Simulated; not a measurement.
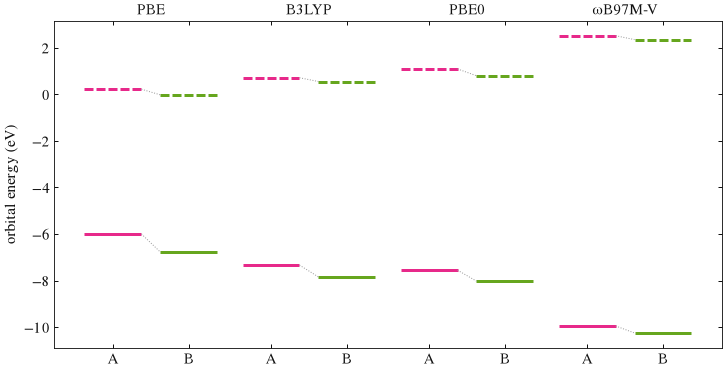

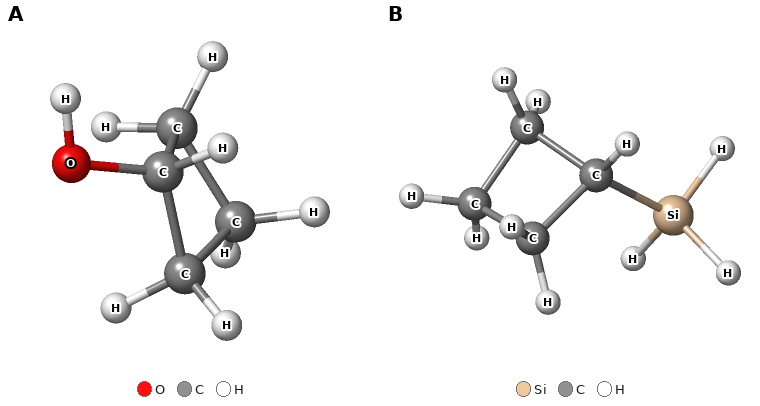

One change: A, C₄H₈O (SMILES OC1CCC1), becomes B, C₄H₁₀Si (SMILES [SiH3]C1CCC1). OH on C is replaced by SiH₃. HOMO (solid) and LUMO (dashed) computed in def2-TZVPP at PBE0-D4/def2-TZVP geometries, both minima by their frequencies, gas phase. Empty levels above zero depend strongly on the basis.

### What does the change do to HOMO and LUMO?

PBE: the HOMO falls by 0.78 eV, the LUMO falls by 0.24 eV, and the separation goes from 6.22 to 6.75 eV. B3LYP: the HOMO falls by 0.51 eV, the LUMO falls by 0.16 eV, and the separation goes from 8.05 to 8.39 eV. PBE0: the HOMO falls by 0.47 eV, the LUMO falls by 0.29 eV, and the separation goes from 8.64 to 8.82 eV. ωB97M-V: the HOMO falls by 0.30 eV, the LUMO falls by 0.17 eV, and the separation goes from 12.47 to 12.60 eV.

### Do the functionals agree on the effect?

They agree on the direction for both levels; the HOMO shift lies between −0.78 and −0.30 eV and the LUMO shift between −0.29 and −0.16 eV, while the separations themselves differ by up to 6.2 eV between functionals.

Caveats: one conformer of each flexible molecule.
